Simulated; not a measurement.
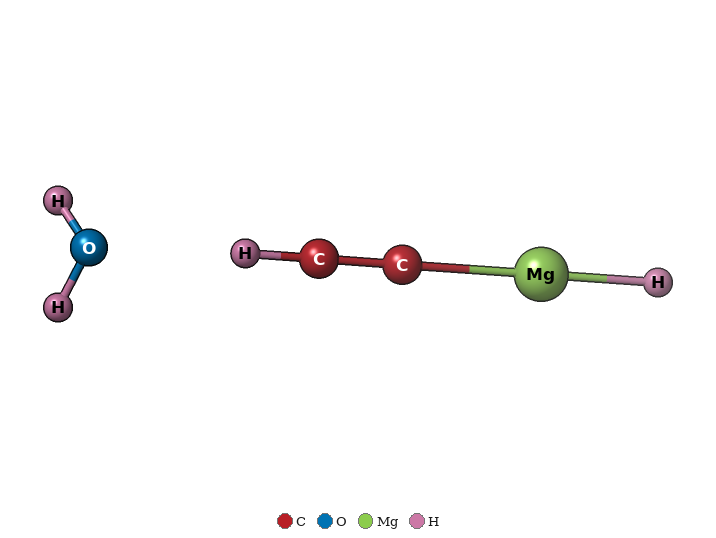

The geometry was computed by an optimisation with PBE0-D4/def2-TZVP. No frequency run is at hand to confirm it as a minimum. Method: RKS PBE0-D4/def2-TZVPP.

Predict the main results.

The species is C₂H₄MgO.
- HOMO energy (Kohn–Sham orbital): −7.33 eV
- LUMO energy (Kohn–Sham orbital): −0.45 eV
- HOMO–LUMO gap: 6.89 eV
- dispersion correction: −7.3 kJ/mol

A run of the PBE0-D4/def2-TZVPP calculation behind this (8 atoms in its input) needed 6 s (wall time) on 2 threads of AMD EPYC 7571. The host was shared with other jobs. The program was a development build.
